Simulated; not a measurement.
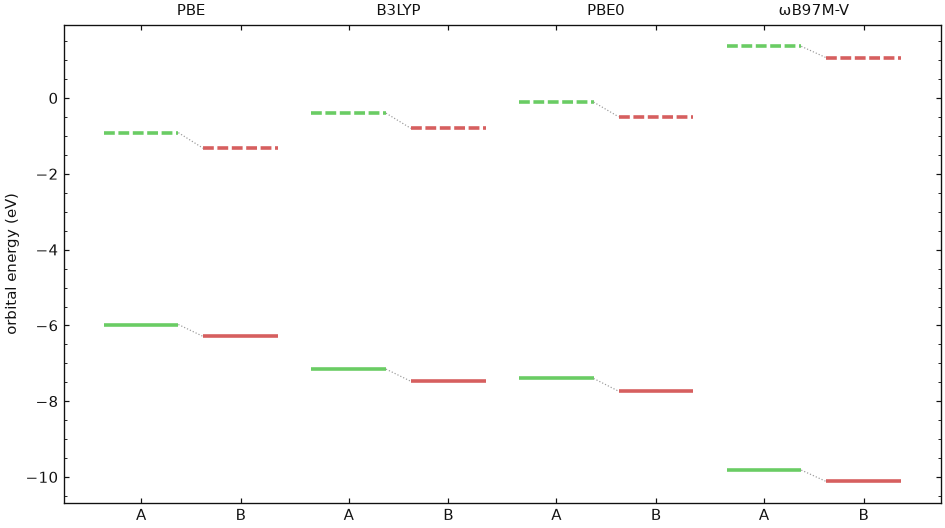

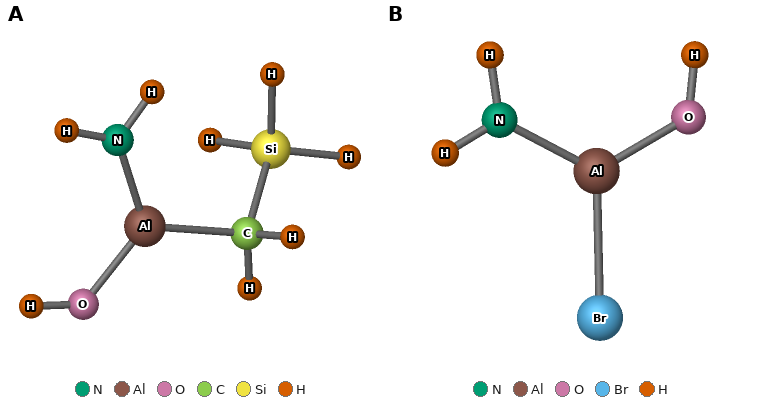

One change: A, CH₈AlNOSi (SMILES [NH2][Al]([OH])[CH2][SiH3]), becomes B, AlNH₃OBr (SMILES [NH2][Al]([OH])[Br]). CH₅Si (bound through C) on Al is replaced by Br. HOMO (solid) and LUMO (dashed) computed in def2-TZVPP at PBE0-D4/def2-TZVP geometries, both minima by their frequencies, gas phase. Empty levels above zero depend strongly on the basis.

Q: What does the change do to HOMO and LUMO?

A: PBE: the HOMO falls by 0.32 eV, the LUMO falls by 0.41 eV, and the separation goes from 5.06 to 4.96 eV. B3LYP: the HOMO falls by 0.32 eV, the LUMO falls by 0.40 eV, and the separation goes from 6.75 to 6.67 eV. PBE0: the HOMO falls by 0.34 eV, the LUMO falls by 0.39 eV, and the separation goes from 7.29 to 7.24 eV. ωB97M-V: the HOMO falls by 0.30 eV, the LUMO falls by 0.30 eV, and the separation goes from 11.18 to 11.18 eV.

Q: Do the functionals agree on the effect?

A: They agree on the direction for both levels; the HOMO shift lies between −0.34 and −0.30 eV and the LUMO shift between −0.41 and −0.30 eV, while the separations themselves differ by up to 6.2 eV between functionals.

Caveats: one conformer of each flexible molecule.
